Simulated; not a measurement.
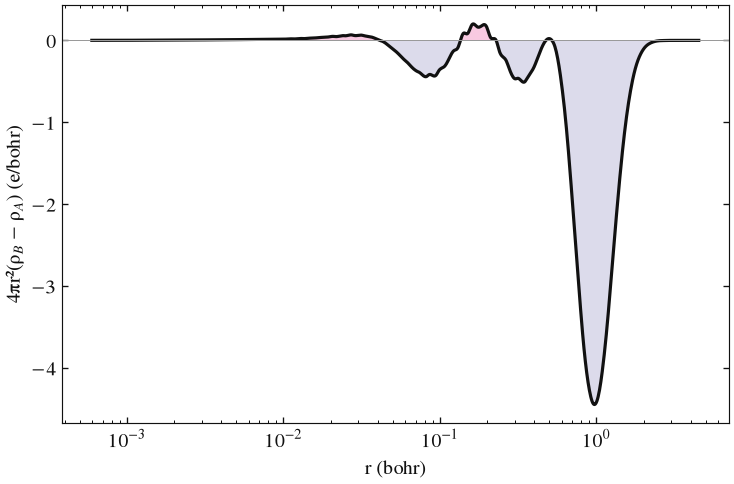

Two charge states of polonium were computed: Po¹³⁺ in [Xe] 4f14 5d3 (high spin); Po¹⁶⁺ in [Xe] 4f14. Computed with the in-house radial solver: scalar-relativistic Kohn-Sham, PBE, spin-polarised, spherical densities, finite nucleus.

The plot shows the radial density of run B less that of run A; on the logarithmic r axis, areas aren't charges.

Assign A and B and describe the change of the density.

A is Po¹³⁺ in [Xe] 4f14 5d3 (high spin); B is Po¹⁶⁺ in [Xe] 4f14. B holds hardly more charge than A anywhere and 3.0 electrons fewer where it is negative (most at r = 0.97 bohr), a net change of −3. The energy of B less that of A is 839.0 eV.

Of two timed runs behind this, the shorter took 0.27 s of wall time and the longer 0.29 s, on one thread (processor not recorded).
